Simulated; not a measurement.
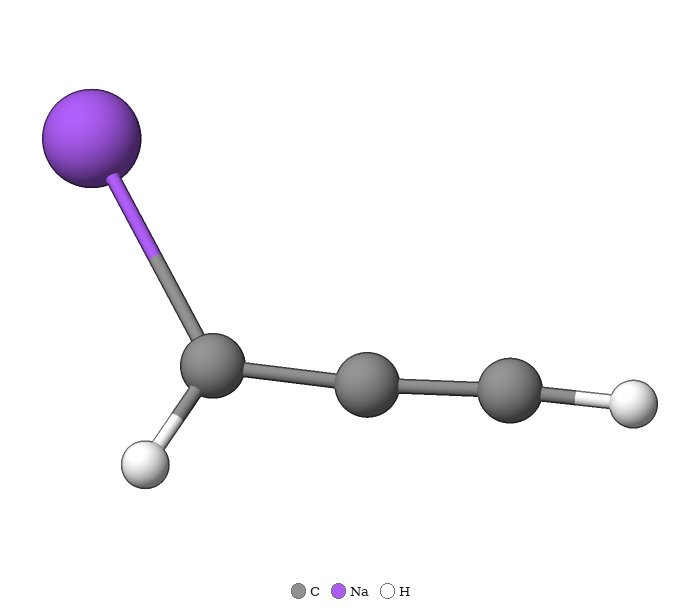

State: charge +1, singlet. Computed geometry: PBE0-D4/def2-TZVP optimisation. No frequency run is at hand to confirm it as a minimum. Properties computed with RKS PBE0-D4/def2-TZVPP.

Question: What is the HOMO–LUMO gap?

Answer: 3.26 eV.

Question: What is the HOMO energy (Kohn–Sham orbital)?

Answer: −11.56 eV.

The PBE0-D4/def2-TZVPP run behind this (6 atoms in its input) took 1.9 s (wall time) on 2 threads of Arm Neoverse V1. The host was shared, so the time is rough. The program was a development build.
